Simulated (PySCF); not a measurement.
System: C₈H₁₃B (SMILES C#CBC(C)(C)CC=C).

Input file:

```
{"job": {"kind": "nmr", "xc": "PBE0", "basis": "pcSseg-1"}, "charge": 0, "multiplicity": 1}
C      2.890157     2.182812     0.576565
C      2.470467     1.153653     0.106576
B      1.939109    -0.124361    -0.472393
C      0.417378    -0.522947    -0.195064
C      0.036787    -1.868932    -0.824130
C      0.179222    -0.606369     1.321685
C     -0.477261     0.609385    -0.778677
C     -1.941293     0.339371    -0.642764
C     -2.714853     0.898462     0.269838
H      3.260188     3.079483     0.984440
H      2.646790    -0.796417    -1.120449
H      0.718432    -2.647326    -0.486840
H      0.091211    -1.817181    -1.909779
H     -0.972580    -2.161172    -0.540218
H      0.785665    -1.399511     1.754780
H     -0.867781    -0.820589     1.529965
H      0.446257     0.329597     1.807026
H     -0.228600     1.539715    -0.264663
H     -0.234861     0.730678    -1.838199
H     -2.362195    -0.364854    -1.348455
H     -3.767130     0.678976     0.342874
H     -2.325522     1.606912     0.983203
```

Command:

```sh
OMP_NUM_THREADS=1 python probes_run.py task.json out
```

Geometry: GFN2-xTB.

Theory: PySCF 2.14.0, PBE0/pcSseg-1, SCF density, gas phase, non-relativistic.

**Predict the electron density and electron localisation function between the atoms.**

C–C (1.21 Å): the density is about 2.8 e/Å³ at the midpoint; the ELF peaks at about 0.85 between the atoms: a short, multiple covalent bond.
C–B (1.50 Å): ρ is about 1.5 e/Å³ halfway; the ELF peaks at about 0.95 between the atoms: localised, covalent bonding.
C–H (1.05 Å): the density is about 2.2 e/Å³ at the midpoint; the ELF climbs to about 1 towards the hydrogen, as it does in any bond to H; an ordinary covalent bond to hydrogen.
C–B (1.60 Å): ρ at the midpoint is about 1.4 e/Å³; the ELF peaks at about 1 between the atoms (a covalent bond).

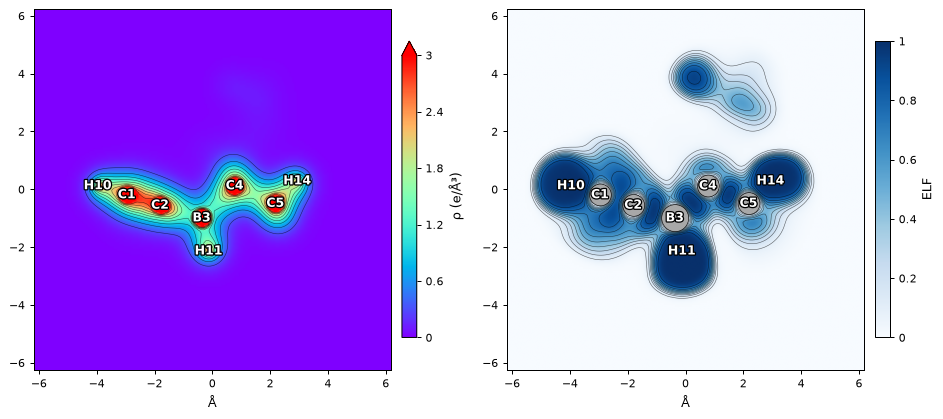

Computed electron density and electron localisation function on the plane of atoms C2, B3 and H11, in this order. Grey discs cover the atomic cores in the ELF map. 

Timing: the PBE0/pcSseg-1 NMR shielding run behind this (22 atoms in its input) needed 99 s of wall time on one thread of Arm Neoverse N1, with a peak memory of 1 GiB. The host was shared with other jobs.
